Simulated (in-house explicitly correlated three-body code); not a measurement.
Two electrons around a point charge Z = 40.077. Computed variationally in 260 exponentially correlated functions with an in-house code, non-relativistic, converged to about 10⁻⁸ of the energy. Wanted, and plotted below: the bound S and P states that converged, by term and principal number n, on a logarithmic scale of binding.

The ground state is bound by 21.18 keV. The n = 2 states drawn run, from the deepest, 2 ³S (5260 eV), 2 ³P (5219 eV), 2 ¹S (5214 eV), 2 ¹P (5184 eV). Exchange puts 2 ³S below 2 ¹S by 46.1 eV and 2 ³P below 2 ¹P by 35.0 eV. Quantum defects n − (Z − 1)/√(2 E(binding)): 2 ³S 0.013, 2 ³P 0.005, 2 ¹S 0.004, 2 ¹P −0.002.

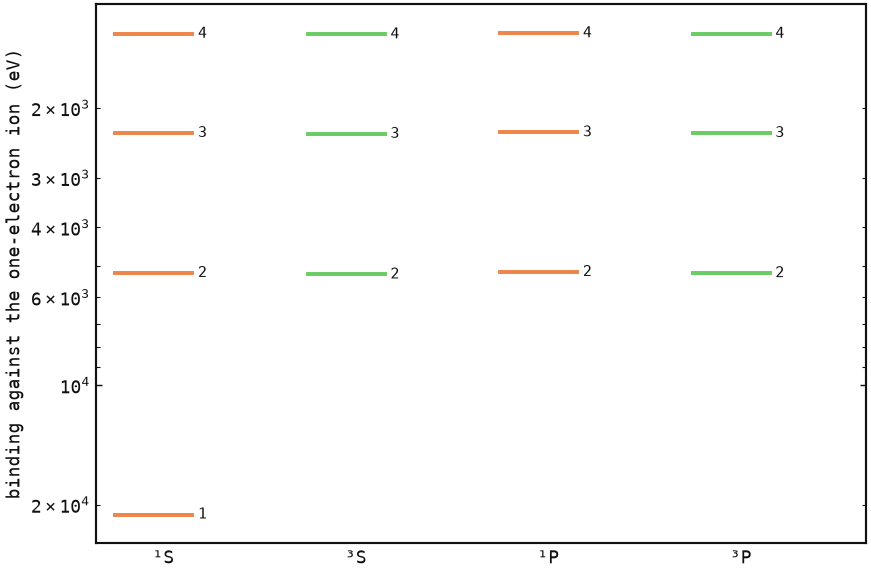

The calculation behind this took 21 s on one thread of AMD EPYC 9R14 (Zen 4). The host was shared with other jobs.
